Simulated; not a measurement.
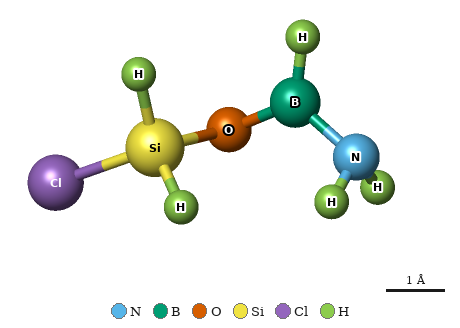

This is the input geometry for a relaxation of BSiNH₅OCl (coarse preliminary run). A ball-and-stick model, seen at a tilt.

The start comes from a force field.

Method: RKS PBE-D4/def2-SVP.

The input:
```yaml
crystal:
  periodic: [false, false, false]
  atoms:
    - {symbol: N, position_ang: [-0.216600, 1.253900, 1.533500]}
    - {symbol: B, position_ang: [-0.577500, -0.107400, 1.018500]}
    - {symbol: O, position_ang: [-1.015700, -0.318500, -0.383400]}
    - {symbol: Si, position_ang: [0.524500, -0.737700, -1.223900]}
    - {symbol: Cl, position_ang: [-0.025200, -1.139400, -3.239600]}
    - {symbol: H, position_ang: [0.529700, 1.681400, 0.950800]}
    - {symbol: H, position_ang: [-1.070600, 1.894000, 1.309500]}
    - {symbol: H, position_ang: [-0.539800, -0.991700, 1.773900]}
    - {symbol: H, position_ang: [1.425900, 0.373100, -1.126300]}
    - {symbol: H, position_ang: [1.048400, -1.958800, -0.610100]}
basis:
  gaussian: {orbitals: def2-SVP}
hamiltonian: {xc: pbe, dispersion: d4}
relax: {f_tol: 0.03, max_steps: 200}
```

### What does the optimiser find from here?

The energy falls by 197.2 kJ/mol in 29 accepted moves (33 points after the start). The largest force component goes from 3.5 to 0.0073 eV/Å. The line search rejected the trial steps at points 13, 16, 20, 32 of the run, counted from 0. The forces were under the threshold at step 31 (counted from 0), but the run went on from there. The largest move after the best rigid fit is that of H6, 2.34 Å. Largest moves by element: H 2.34 Å, O 1.51 Å, Cl 0.95 Å, N 0.53 Å, B 0.42 Å, Si 0.37 Å. Some distances before and after: O3–Si4 1.804 → 1.669 Å, N1–B2 1.500 → 1.402 Å, B2–O3 1.484 → 1.390 Å, N1–H7 1.091 → 1.021 Å. Bond angles that change, for instance: B2–O3–Si4 102.8° → 129.0°, B2–N1–H7 105.9° → 122.6°, H6–N1–H7 101.9° → 114.7°. Among other motions, groups turn about O3–Si4 by about 95°, B2–O3 by about 95°. The run took of the order of 4 core-minutes on a shared host.

Step by step:

| step | E − E(0), kJ/mol | largest force component, eV/Å | note |
| --- | --- | --- | --- |
| 0 | 0.00 | 3.5250 |  |
| 1 | -45.50 | 2.0680 |  |
| 2 | -65.99 | 0.7942 |  |
| 3 | -75.17 | 0.4044 |  |
| 4 | -85.89 | 0.8288 |  |
| 5 | -98.70 | 1.3870 |  |
| 6 | -119.11 | 1.4680 |  |
| 7 | -139.33 | 1.7530 |  |
| 8 | -157.60 | 1.2660 |  |
| 9 | -169.55 | 1.0050 |  |
| 10 | -178.45 | 0.9604 |  |
| 11 | -188.46 | 0.4466 |  |
| 12 | -191.91 | 0.1287 |  |
| 14 | -192.91 | 0.0586 |  |
| 15 | -193.53 | 0.1916 |  |
| 16 | -193.12 | 0.4799 | rejected |
| 17 | -194.01 | 0.1150 |  |
| 18 | -194.58 | 0.0851 |  |
| 20 | -194.66 | 0.3957 | rejected |
| 21 | -195.67 | 0.0832 |  |
| 22 | -196.08 | 0.0858 |  |
| 23 | -196.32 | 0.2053 |  |
| 25 | -196.78 | 0.0918 |  |
| 26 | -196.91 | 0.0355 |  |
| 27 | -197.03 | 0.0453 |  |
| 28 | -197.10 | 0.1154 |  |
| 29 | -197.17 | 0.0906 |  |
| 31 | -197.22 | 0.0190 |  |
| 32 | -197.19 | 0.0673 | rejected |
| 33 | -197.22 | 0.0073 |  |

The structure at the end:

```xyz
10

N    -0.7397    1.3392    1.5543
B    -0.3210    0.1868    0.8739
O     0.3437    0.3259   -0.3393
Si    0.8071   -0.8553   -1.4239
Cl   -0.7778   -1.3205   -2.6867
H    -1.2229    1.3037    2.4496
H    -0.5925    2.2802    1.1865
H    -0.5359   -0.9158    1.3552
H     1.9105   -0.2836   -2.2538
H     1.2116   -2.1118   -0.7129
```

After the run, drawn alike:

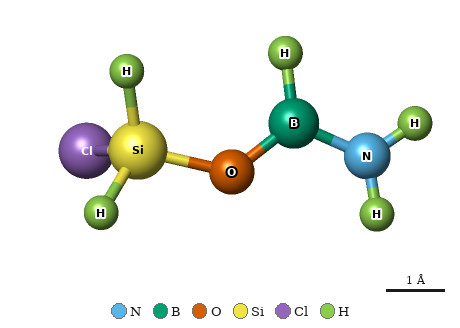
